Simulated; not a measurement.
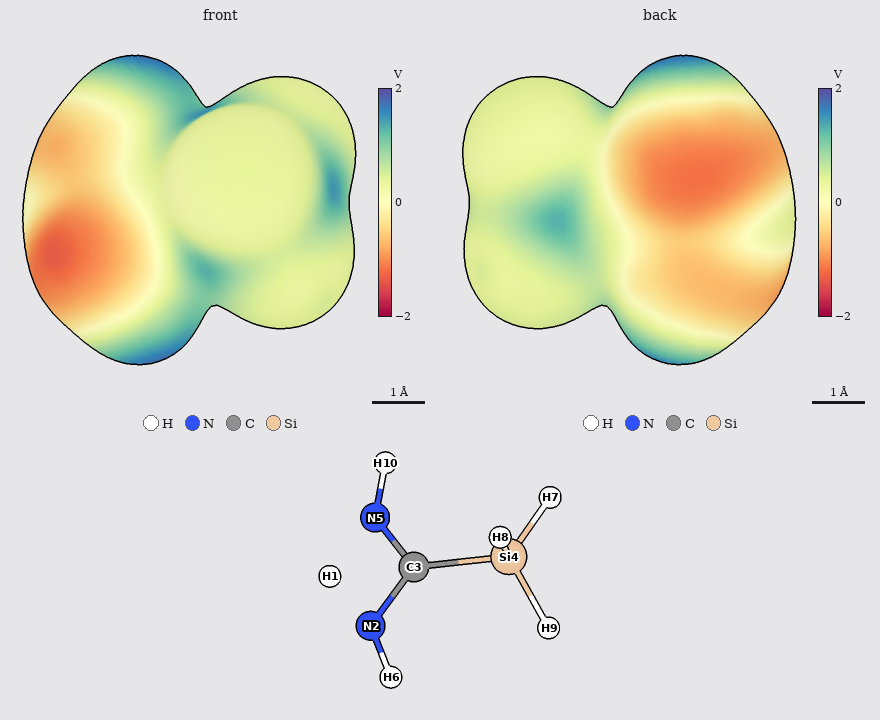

The picture shows: H···CH$_{5}$N$_{2}$Si. The electrostatic potential painted on the density surface at 0.002 e/bohr³, seen from the front and from behind; the colour scale runs from red (negative) to blue (positive). The bare structure is drawn below in the same view.

A transition-state structure; geometry: PBE0-D4/def2-TZVP.

Computed with RKS PBE0-D4/def2-TZVPP.

```xyz
10

H    -1.3343   -1.4269    0.8347
N    -0.0122   -1.5350    0.5903
C    -0.3070   -0.3173    0.1688
Si    0.8923    0.9547   -0.5472
N    -1.5998   -0.1830    0.3988
H     0.7888   -2.0456    0.2452
H     0.1511    1.9483   -1.3618
H     1.5781    1.6386    0.5771
H     1.8923    0.2481   -1.3854
H    -2.0495    0.7184    0.4796
```

Describe the electrostatic potential map.

The most negative region (about −1.3 V) lies over N2, the most positive (about +1.7 V) over H6 and H10. N2 is a likely acceptor of a hydrogen bond.

A run of the PBE0-D4/def2-TZVPP calculation behind this (10 atoms in its input) needed 2 s of wall time on 4 threads of Arm Neoverse V1. Launch command: `dft run in.yaml --threads 4 --pin off --events-out ev --progress --plain --max-ram 9574MiB`. The host was shared with other jobs. The program was a development build.
